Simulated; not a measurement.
GdN: single-point calculation

- system: GdN (P-6m2, 2 atoms in the cell)
- method: DFT LDA+U, spin-orbit coupling, plane waves, PAW, Ueff = 6 eV on Gd f

The structure was built on a prototype by a generator; it need not be a known phase. It belongs to a series of runs on one base structure; here: spin-orbit coupling, moments along [1, 0, 0]. Figures and captions count atoms from 1; the log counts them from 0 in places.

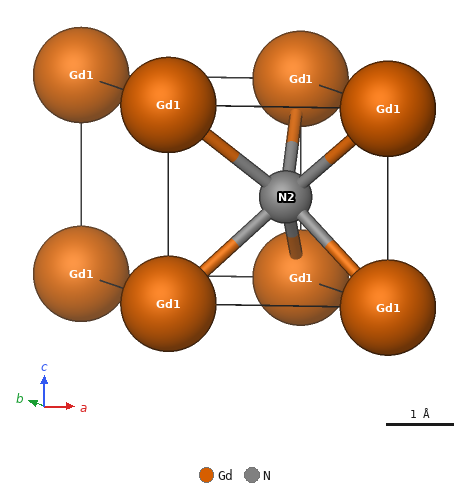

Figure 1. The input geometry (ball-and-stick view of the cell of the calculation, seen slightly off an axis; atoms are numbered from 1 in the order of the input). An atom can appear more than once, as a periodic image. Near neighbours in the periodic cell (some may lie outside the picture): Gd has 6 N at 2.45 Å; N has 6 Gd at 2.45 Å.

The input
```yaml
crystal:
  lattice:
    - [3.3394229375, 0.0, 0.0]
    - [-1.6697114688, 2.8920250979, 0.0]
    - [0.0, 0.0, 3.037947073]
  atoms:
    - { symbol: Gd, position: [0.0, 0.0, 0.0], spin: 7.61, spin_axis: [1.0, 0.0, 0.0] }
    - { symbol: "N", position: [0.6666666667, 0.3333333333, 0.5] }
basis:
  ecutwfc: 420
  ecutrho_ratio: 4
kpoints:
  mp_grid: { grid: [10, 10, 10] }
hamiltonian:
  xc: lda
  hubbard: { sites: [{ species: Gd, l: f, u_eff: 6.0 }] }
scf:
  occupations: { method: gaussian, width: 0.05 }
  lower_state_search: "off"
  convergence: { dr2_threshold: 1.0e-09 }
output:
  forces: true
  stress: true
  eigenvalues: true
  populations: true
  hubbard: { sites: [{ species: Gd, l: f }] }
magnetization:
  noncollinear: true
  spin_orbit: true
checkpoint:
  read: start.run
  write: ck
  compress: false
  write_wavefunctions: false
  write_every: 100000
```

Machine: 4 threads of Arm Neoverse V1, 112 GiB of memory available, shared host.

Command:
```bash
dft run input.yaml --threads 4 --pin off --max-ram 9216MiB --backend cpu --events-out ev --progress --plain --runs-dir out
```

The program's output
```
Warning: output.stress: scf.convergence.dr2_threshold = 1e-9 eV is looser than the 2e-10 eV advised for a printed stress (1e-10 eV for each atom of the cell: 2). What an SCF threshold leaves in a stress goes as its square root, and in the free energy as the threshold itself, and one threshold admits the most on a small cell: of the crystals measured, under no hybrid functional and no lock of the moments, on runs that ended without the residual-converged pass, on stresses that held no estimate of that error, the worst erred by over 100 MPa in a component at 1e-7 eV an atom and by under 5 at 1e-10. Set scf.convergence.dr2_threshold to 2e-10 eV or tighter. The threshold is an SCF's pass mark: one that does not reach it within its budget of iterations ends unconverged, or closes short of it on a stop that the run arms, and scf.convergence.dr2_threshold's page says what that costs each kind of run
Warning: checkpoint.read: spin treatment differs: saved collinear, current noncollinear; the saved charge density seeds this run and the saved magnetisation is carried along the axis that this deck's starting moments share; the saved density holds an absolute magnetisation of 7.2e0 μB; saved orbitals are not carried; the saved PAW projector densities are carried along that axis; the saved DFT+U occupations are carried along that axis
Gd: projections on atomic orbitals take those of the free atom [Kr 4d10] 4f7 5s2 5p6 5d1 6s2, of charge +0.00 (hamiltonian.pseudopotentials.projection_atoms); the dataset's partial waves leave at most 3.2e-4 of an orbital's norm unspanned inside its sphere
N: projections on atomic orbitals take those of the free atom [He] 2s2 2p3, of charge +0.00 (hamiltonian.pseudopotentials.projection_atoms); the dataset's partial waves leave at most 3.0e-12 of an orbital's norm unspanned inside its sphere
band count auto-derived: 36, from the close of a first SCF at 32 (N_el = 23.0; filled up to band 23; 32 by the electrons, moments and atoms)
Engine: dft, aarch64-unknown-linux-gnu
Pseudopotentials: kind: paw_fr
Pseudopotential: Gd, paw_fr, valence charge 18, recommended cutoff 420 eV (normal), Gd.paw#standard-fr
Pseudopotential: N, paw_fr, valence charge 5, recommended cutoff 420 eV (normal), N.paw#standard-fr
Functional definition: SPW92
  exchange = slater_x
  correlation = pw_c
Crystal: 2 atoms, lattice volume = 29.340 Å³
Basis set: ecut = 420 eV, 575 PW (Γ)
Bands: 32, of which v1, the nominal top of the filled ones, is band 23 counted from 1 (22 counted from 0)
Symmetry: 2 space group operations + 2 with time reversal
Magnetic group: BNS 38.189 (UNI 287), of the structure as read, at distance tolerance 3.1e-5 Å
k-points: 310 of 1000 (time reversal used)
Projection manifold: j_resolved (fully-relativistic pseudo-atomic orbitals)
Non-local potential: Gd, projectors of the file, l = 0: 3, l = 1: 4, l = 2: 4, l = 3: 6
Non-local potential: N, projectors of the file, l = 0: 2, l = 1: 4, l = 2: 2
PAW form: soft (Blöchl's): semilocal exchange-correlation on the pseudo side does not see the compensation charge
PAW frozen core: Gd, regenerated for the run's functional, and the local potential with it (the file was generated under x = pbe(κ = 0.804, μ = 0.2195149727645171), c = pbe(β = 0.06672455060314922))
PAW frozen core: N, regenerated for the run's functional, and the local potential with it (the file was generated under x = pbe(κ = 0.804, μ = 0.2195149727645171), c = pbe(β = 0.06672455060314922))
PAW one-centre angular grid: Gd, 590 points (default); XC on 64 Gauss nodes
PAW one-centre angular grid: N, 110 points (default); XC on 64 Gauss nodes
Initial density: read from a saved state, or passed on in memory by an earlier SCF of this step, an earlier step, the calling program or the single point that the run made first
Starting moments: Σ|m| = 7.61 μB on 1 of 2 sites; this step starts from the density that it was given
Initial wavefunctions: pseudopotential atomic-orbital guess
Functional: x = slater, c = lda
iter 1 solved again at ethr=5.99e-6 eV; its pass at ethr=3.10e-3 eV (dr2=1.38e-3 eV) is discarded
SCF iter   1: F=—  HF=-9512.807587 eV  |F-HF|=—  |Δ(HF+E_count)|=         —  Δρ=5.78e-3  dr2=1.41e-3  dr2_m=6.05e-4  ethr=5.99e-6  |M|=7.00e0 ∫|m|=7.22e0 μB  |m|>n=0.0e0 m-floor=0.0e0 τ_xc=1.3e-28  β_m=0.30  ⟨swp⟩=2.7  Hψ=68287  notcnv=0
preconditioner: auto → none  [insulator: Δε(μ)=0.098 eV  Ē_g=13.622 eV  σ=0.050 eV  W_gap=0.65  n_scr=8 (ndim 8)  ℏωp=31.4 eV  f_vac=0.000  D(μ)=0.16/eV (n_scr^D=0)  ε∞_Penn≈6.3]
SCF iter   2: F=—  HF=-9512.823828 eV  |F-HF|=—  |Δ(HF+E_count)|=   1.62e-2  Δρ=4.11e-3  dr2=8.13e-4  dr2_m=6.02e-4  ethr=5.99e-6  |M|=6.99e0 ∫|m|=7.21e0 μB  |m|>n=0.0e0 m-floor=0.0e0 τ_xc=1.4e-20  β_m=0.49  ⟨swp⟩=3.3  Hψ=21368  notcnv=0  defer=13
SCF iter   3: F=—  HF=-9512.866193 eV  |F-HF|=—  |Δ(HF+E_count)|=   4.24e-2  Δρ=6.21e-3  dr2=1.45e-2  dr2_m=1.46e-4  ethr=3.53e-6  |M|=6.98e0 ∫|m|=7.20e0 μB  |m|>n=0.0e0 m-floor=0.0e0 τ_xc=4.5e-20  β_m=0.50  ⟨swp⟩=3.4  Hψ=27390  notcnv=0  defer=40
SCF iter   4: F=—  HF=-9512.873970 eV  |F-HF|=—  |Δ(HF+E_count)|=   7.78e-3  Δρ=3.11e-3  dr2=2.03e-3  dr2_m=2.48e-4  ethr=3.53e-6  |M|=6.96e0 ∫|m|=7.18e0 μB  |m|>n=0.0e0 m-floor=0.0e0 τ_xc=6.7e-20  β_m=0.49  ⟨swp⟩=3.1  Hψ=23661  notcnv=0  defer=985
SCF iter   5: F=—  HF=-9512.874003 eV  |F-HF|=—  |Δ(HF+E_count)|=   3.33e-5  Δρ=1.26e-3  dr2=6.54e-5  dr2_m=1.19e-4  ethr=3.53e-6  |M|=6.96e0 ∫|m|=7.18e0 μB  |m|>n=0.0e0 m-floor=0.0e0 τ_xc=6.6e-20  β_m=0.69  ⟨swp⟩=2.3  Hψ=13848  notcnv=0  defer=998
SCF iter   6: F=—  HF=-9512.874079 eV  |F-HF|=—  |Δ(HF+E_count)|=   7.64e-5  Δρ=1.70e-4  dr2=6.51e-6  dr2_m=4.64e-6  ethr=2.84e-7  |M|=6.95e0 ∫|m|=7.17e0 μB  |m|>n=0.0e0 m-floor=0.0e0 τ_xc=6.5e-20  β_m=0.72  ⟨swp⟩=3.0  Hψ=16688  notcnv=0  defer=998
SCF iter   7: F=—  HF=-9512.874097 eV  |F-HF|=—  |Δ(HF+E_count)|=   1.78e-5  Δρ=1.29e-4  dr2=1.19e-8  dr2_m=2.31e-6  ethr=2.83e-8  |M|=6.95e0 ∫|m|=7.17e0 μB  |m|>n=0.0e0 m-floor=0.0e0 τ_xc=7.1e-20  β_m=0.86  ⟨swp⟩=2.8  Hψ=15143  notcnv=0  defer=998
SCF iter   8: F=—  HF=-9512.874113 eV  |F-HF|=—  |Δ(HF+E_count)|=   1.59e-5  Δρ=4.32e-5  dr2=2.34e-8  dr2_m=1.56e-7  ethr=5.17e-11  |M|=6.95e0 ∫|m|=7.17e0 μB  |m|>n=0.0e0 m-floor=0.0e0 τ_xc=7.9e-20  β_m=0.89  ⟨swp⟩=5.1  Hψ=30937  notcnv=0  defer=1009
SCF iter   9: F=—  HF=-9512.874113 eV  |F-HF|=—  |Δ(HF+E_count)|=   2.58e-7  Δρ=1.47e-5  dr2=2.72e-8  dr2_m=1.49e-8  ethr=5.17e-11  |M|=6.95e0 ∫|m|=7.17e0 μB  |m|>n=0.0e0 m-floor=0.0e0 τ_xc=8.3e-20  β_m=0.94  ⟨swp⟩=3.9  Hψ=20067  notcnv=0  defer=1009
SCF iter  10: F=-9512.874113 eV  HF=-9512.874113 eV  |F-HF|=7.28e-12  |Δ(HF+E_count)|=   2.71e-9  Δρ=1.64e-6  dr2=6.34e-10  dr2_m=1.92e-10  ethr=4.35e-12  |M|=6.95e0 ∫|m|=7.17e0 μB  |m|>n=0.0e0 m-floor=0.0e0 τ_xc=8.1e-20  ⟨swp⟩=11.1  Hψ=64402  notcnv=0
SCF 1, on 32 bands, converged in 10 iterations: F = -9512.874113 eV; the run's SCF on all bands comes behind
  greatest PAW one-centre occupation: 0.988 electrons in one spin orbital (limit 2), on the Gd atom at site 0 (counted from 0), in its partial waves of l = 0
The result of the SCF on 32 bands, without a stress, told ahead of the SCF on all bands, whose result is the run's:
SCF converged after 10 iterations
Magnetization: |M| = 6.9545 μB,  M = (+6.9545, +0.0000, +0.0000) μB
Absolute magnetization: 7.1744 μB (∫|m|, with the PAW one-centre terms)
  site 0: m = (+6.8602, +0.0000, +0.0000) μB, |m| = 6.8602 μB  (R = 1.01 Å)
  site 1: m = (-0.1068, -0.0000, +0.0000) μB, |m| = 0.1068 μB  (R = 1.01 Å)
Free energy (F): -9512.874113 eV
Harris-Foulkes:  -9512.874113 eV  (|F-HF|=7.28e-12)
Internal energy: -9512.873916 eV  (E = F + TS)
E sigma→0 (E₀):  -9512.874015 eV
Entropy (-TS):   -0.000197 eV (-0.098 meV/atom)
Fermi energy:    15.266534 eV
--- Per-component energies (eV) ---
  E_band       = 61.610481
  E_kinetic    = 539.208475
  E_local      = -1872.136757  (includes V_loc(G=0)·N_el)
  E_nonlocal   = 337.861007
  E_hartree    = 768.293946
  E_xc         = -294.076806
  E_vxc        = -332.797842  (∫ρ·V_xc dr)
  E_hubbard    = 0.178552  (on-site DFT+U / exact-exchange correction)
  E_vhub       = -20.756977  (the Hubbard potential's part of the band-sum identity)
  E_paw        = -6370.894167  (= ΣΔE_a)
  E_vpaw       = -126.355692  (= ΣTr[D̂ρ^β])
  E_aug_tail   = 0.000088  (compensation charges beyond the density's cutoff)
  E_ewald      = -2622.668322
  E_core_change = 1.360069  (= ΣΔE_core)
  E_smearing   = -0.000197  (= −TS)
  E_closure    = -0.000000  (closes the sum)
  Σ components = -9512.874113   (vs F -9512.874113, Δ=0.00e0)
--- Hubbard shell moments (per corrected site; Tr N, ν in electrons; μ in μ_B) ---
  shell 0: Tr N=7.0380  μ_S=(+6.8895, +0.0000, +0.0000)  μ_L=(+0.0271, +0.0000, -0.0000)  μ=(+6.9166, +0.0000, -0.0000)  ν=0.2234 along (+1.000, +0.000, -0.000)
--- Forces (eV/Å), atoms counted from 1 ---
  atom   1  Gd    -0.00000000     0.00034572     0.00000000
  atom   2  N      0.00000000    -0.00035141     0.00000000
  max |Σ_I F_I| component: 5.69e-6 eV/Å
--- Band table (eV; the first three rows and the last of 310) ---
  k-point 0: bands = ["-28.7379", "-25.8731", "-8.2759", "-7.6042", "-4.2734", "-3.3374", "-2.7675", "-2.1139", "2.2511", "2.3068", "8.4435", "8.5676", "8.5833", "8.8175", "8.8574", "9.0382", "9.1033", "13.5496", "13.5509", "13.6551", "13.6551", "14.6732", "15.4325", "15.4423", "15.8184", "18.0664", "18.5622", "19.4319", "19.4902", "19.7909", "19.8114", "20.0406"]
  k-point 1: bands = ["-28.7221", "-25.8537", "-8.3298", "-7.6233", "-4.3995", "-3.3999", "-2.7786", "-2.3030", "2.4714", "2.5817", "8.4535", "8.5530", "8.5661", "8.8284", "8.8523", "9.0428", "9.0802", "13.6385", "13.6447", "13.7031", "13.7070", "14.2125", "14.4980", "16.2563", "16.3276", "18.2617", "18.9372", "19.4148", "19.4919", "19.7644", "19.8222", "20.0331"]
  k-point 2: bands = ["-28.6802", "-25.8025", "-8.4859", "-7.6841", "-4.6919", "-3.6630", "-2.7733", "-2.5690", "3.0125", "3.2108", "8.4565", "8.5329", "8.5392", "8.8296", "8.8465", "9.0401", "9.0658", "13.1633", "13.3378", "13.8252", "13.8390", "13.8849", "13.8957", "17.4309", "17.4855", "18.7187", "19.3266", "19.4279", "19.4667", "19.5226", "19.6534", "19.8189"]
  k-point 309: bands = ["-28.6013", "-25.7002", "-8.6296", "-8.2618", "-4.7175", "-4.2745", "-3.9247", "-2.3892", "3.7287", "4.0756", "8.4219", "8.5112", "8.6771", "8.7280", "8.9391", "8.9893", "9.1235", "11.9908", "12.3285", "13.6300", "13.7065", "14.1975", "14.3753", "16.7490", "17.2050", "18.9077", "19.3463", "19.5406", "19.7034", "19.7888", "19.8523", "19.9664"]
Bands: 36, of which v1, the nominal top of the filled ones, is band 23 counted from 1 (22 counted from 0)
Projection manifold: j_resolved (fully-relativistic pseudo-atomic orbitals)
Initial density: handed on by an earlier stage of this run
iter 1 solved again at ethr=1.03e-8 eV; its pass at ethr=3.10e-3 eV (dr2=2.36e-6 eV) is discarded
SCF iter   1: F=—  HF=-9512.874113 eV  |F-HF|=—  |Δ(HF+E_count)|=         —  Δρ=1.69e-6  dr2=6.14e-10  dr2_m=2.01e-10  ethr=1.03e-8  |M|=6.95e0 ∫|m|=7.17e0 μB  |m|>n=0.0e0 m-floor=0.0e0 τ_xc=8.1e-20  β_m=0.30  ⟨swp⟩=4.3  Hψ=93891  notcnv=0
preconditioner: auto → none  [insulator: Δε(μ)=0.092 eV  Ē_g=14.288 eV  σ=0.050 eV  W_gap=0.62  n_scr=8 (ndim 8)  ℏωp=31.4 eV  f_vac=0.000  D(μ)=0.16/eV (n_scr^D=0)  ε∞_Penn≈5.8]
SCF iter   2: F=-9512.874113 eV  HF=-9512.874113 eV  |F-HF|=3.62e-10  |Δ(HF+E_count)|=   4.38e-8  Δρ=1.34e-6  dr2=1.22e-10  dr2_m=1.28e-10  ethr=2.67e-12  |M|=6.95e0 ∫|m|=7.17e0 μB  |m|>n=0.0e0 m-floor=0.0e0 τ_xc=8.2e-20  ⟨swp⟩=9.3  Hψ=59917  notcnv=0
SCF 2 converged in 2 iterations: F = -9512.874113 eV  dr2 = 1.22e-10
```

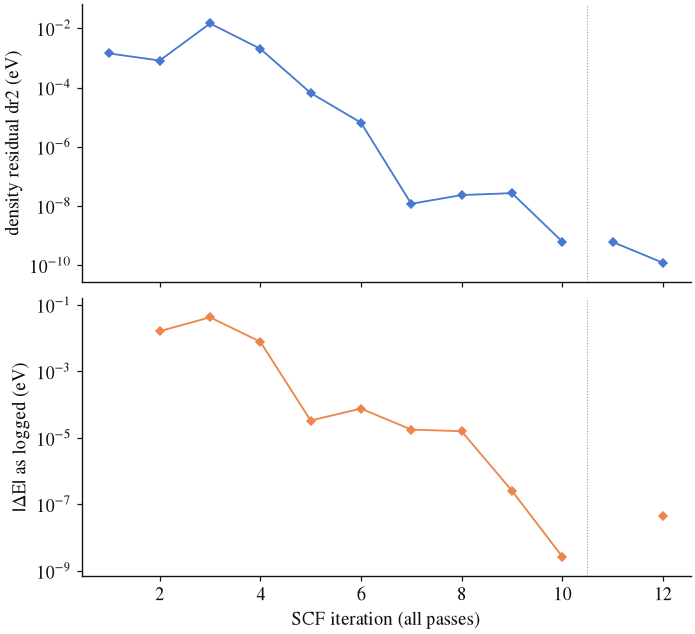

Figure 2. Convergence of the self-consistent field: density residual dr2 and size of the energy change against the SCF iteration. The dotted line parts a first SCF on fewer bands from the closing SCF on all bands, which starts from the first one's density. The passes take 10 and 2 iterations.

```
SCF converged after 12 iterations (10 of them on 32 bands)
Magnetization: |M| = 6.9545 μB,  M = (+6.9545, +0.0000, -0.0000) μB
Absolute magnetization: 7.1744 μB (∫|m|, with the PAW one-centre terms)
  site 0: m = (+6.8602, +0.0000, +0.0000) μB, |m| = 6.8602 μB  (R = 1.01 Å)
  site 1: m = (-0.1068, -0.0000, +0.0000) μB, |m| = 0.1068 μB  (R = 1.01 Å)
Free energy (F): -9512.874113 eV
Harris-Foulkes:  -9512.874113 eV  (|F-HF|=3.62e-10)
Internal energy: -9512.873916 eV  (E = F + TS)
E sigma→0 (E₀):  -9512.874015 eV
Entropy (-TS):   -0.000197 eV (-0.098 meV/atom)
Fermi energy:    15.266526 eV
--- Per-component energies (eV) ---
  E_band       = 61.610212
  E_kinetic    = 539.208560
  E_local      = -1872.137123  (includes V_loc(G=0)·N_el)
  E_nonlocal   = 337.861059
  E_hartree    = 768.294164
  E_xc         = -294.076817
  E_vxc        = -332.797855  (∫ρ·V_xc dr)
  E_hubbard    = 0.178552  (on-site DFT+U / exact-exchange correction)
  E_vhub       = -20.756980  (the Hubbard potential's part of the band-sum identity)
  E_paw        = -6370.894147  (= ΣΔE_a)
  E_vpaw       = -126.355803  (= ΣTr[D̂ρ^β])
  E_aug_tail   = 0.000088  (compensation charges beyond the density's cutoff)
  E_ewald      = -2622.668322
  E_core_change = 1.360069  (= ΣΔE_core)
  E_smearing   = -0.000197  (= −TS)
  E_closure    = -0.000000  (closes the sum)
  Σ components = -9512.874113   (vs F -9512.874113, Δ=0.00e0)
--- Hubbard shell moments (per corrected site; Tr N, ν in electrons; μ in μ_B) ---
  shell 0: Tr N=7.0380  μ_S=(+6.8895, +0.0000, +0.0000)  μ_L=(+0.0271, +0.0000, +0.0000)  μ=(+6.9166, +0.0000, +0.0000)  ν=0.2234 along (+1.000, +0.000, -0.000)
--- Forces (eV/Å), atoms counted from 1 ---
  atom   1  Gd    -0.00000000     0.00034602     0.00000000
  atom   2  N      0.00000000    -0.00034875     0.00000000
  max |Σ_I F_I| component: 2.73e-6 eV/Å
--- Stress (GPa, compression-positive) ---
       -0.236837       0.000000       0.000000
        0.000000      -0.243764       0.000000
        0.000000      -0.000000      -0.037199
  P = ⅓ Tr σ = -0.1726 GPa (-1.726 kbar)
--- Band table (eV; the first three rows and the last of 310) ---
  k-point 0: bands = ["-28.7379", "-25.8731", "-8.2759", "-7.6042", "-4.2734", "-3.3375", "-2.7675", "-2.1139", "2.2511", "2.3068", "8.4435", "8.5676", "8.5833", "8.8174", "8.8574", "9.0382", "9.1033", "13.5496", "13.5509", "13.6550", "13.6551", "14.6732", "15.4325", "15.4423", "15.8184", "18.0664", "18.5622", "19.4319", "19.4902", "19.7909", "19.8114", "20.0406", "20.2848", "20.4754", "21.3509", "21.3517"]
  k-point 1: bands = ["-28.7221", "-25.8537", "-8.3299", "-7.6233", "-4.3995", "-3.3999", "-2.7786", "-2.3030", "2.4714", "2.5817", "8.4535", "8.5529", "8.5660", "8.8284", "8.8523", "9.0428", "9.0801", "13.6385", "13.6447", "13.7031", "13.7070", "14.2125", "14.4979", "16.2563", "16.3276", "18.2617", "18.9372", "19.4148", "19.4919", "19.7643", "19.8221", "20.0331", "20.2970", "20.5384", "20.6626", "20.6634"]
  k-point 2: bands = ["-28.6802", "-25.8025", "-8.4859", "-7.6841", "-4.6919", "-3.6630", "-2.7733", "-2.5690", "3.0125", "3.2107", "8.4565", "8.5329", "8.5391", "8.8296", "8.8465", "9.0401", "9.0657", "13.1633", "13.3378", "13.8252", "13.8389", "13.8849", "13.8957", "17.4309", "17.4855", "18.7187", "19.3266", "19.4279", "19.4667", "19.5226", "19.6534", "19.8189", "19.8350", "20.0304", "20.3560", "20.6918"]
  k-point 309: bands = ["-28.6013", "-25.7002", "-8.6296", "-8.2618", "-4.7175", "-4.2745", "-3.9247", "-2.3892", "3.7287", "4.0756", "8.4218", "8.5112", "8.6770", "8.7280", "8.9391", "8.9893", "9.1234", "11.9908", "12.3285", "13.6300", "13.7065", "14.1975", "14.3753", "16.7490", "17.2050", "18.9077", "19.3463", "19.5406", "19.7034", "19.7888", "19.8523", "19.9664", "20.3227", "20.8155", "21.0379", "21.9230"]
Occupation matrices written to [file]
--- Löwdin populations: 2 sites ---
  site symbol       q [e]
     0     Gd     17.3482
     1      N      5.6140
  spilling = 0.001645 (of n_electrons = 23.000000)
--- Occupation matrices: 1 shell (run DFT+U table (all-electron-ortho-atomic); ε = 1.62e-3) ---
  Gd0 f_4F: site group D3h (-6m2)
  Gd0 f_4F spinor Tr n = 7.0380  λ = 0.003 0.004 0.005 0.007 0.007 0.011 0.011 0.997 0.998 0.999 0.999 0.999 0.999 0.999  [3× x(x2-3y2) 0.33 E1/2(0.67) | 2× xz2 0.50 E3/2(0.52) | 2× xyz 0.50 E1/2(0.54) | 7× yz2 0.14 E1/2(0.42)]
  Tr n, λ and their labels are of the run-group-symmetrised matrices; stabiliser: 4 of 24 elements of G0×{1,Θ} (closed), max defect 4.1e-15 at τ = 3.4e-4
```

File populations.tsv
```
# site	symbol	l	j	q
# orbitals = lowdin
# n_electrons = 23.000000
# spilling = 0.001645
# projection_atom_Gd: [Kr 4d10] 4f7 5s2 5p6 5d1 6s2
# projection_atom_N: [He] 2s2 2p3
0	Gd	0_5S	0.5	1.931884
0	Gd	0_6S	0.5	0.397850
0	Gd	1_5P	0.5	1.980541
0	Gd	1_5P	1.5	3.945115
0	Gd	2_5D	1.5	0.816671
0	Gd	2_5D	2.5	1.221000
0	Gd	3_4F	2.5	3.361902
0	Gd	3_4F	3.5	3.693214
1	N	0_2S	0.5	1.487475
1	N	1_2P	0.5	1.385081
1	N	1_2P	1.5	2.741439
```

Results in brief

```json
{"quantity": "outcome", "value": "converged"}
{"quantity": "space group (tolerance 0.01 Å)", "value": "P-6m2 (187)"}
{"quantity": "electrons treated", "value": "23"}
{"quantity": "free energy", "value": "−9512.8741 eV"}
{"quantity": "Fermi energy", "value": "15.267 eV"}
{"quantity": "gap on the k-point mesh", "value": "none (metallic)"}
{"quantity": "net moment of the cell", "value": "6.95 μB"}
{"quantity": "integrated absolute moment", "value": "7.17 μB"}
{"quantity": "pressure", "value": "−0.17 GPa"}
{"quantity": "largest force (length of the vector)", "value": "under 0.001 eV/Å"}
{"quantity": "wall time", "value": "75 s (CPU time 4.9 min)"}
{"quantity": "peak memory", "value": "1.3 GiB"}
```

The program warns: the SCF threshold is looser than advised for the printed stress.
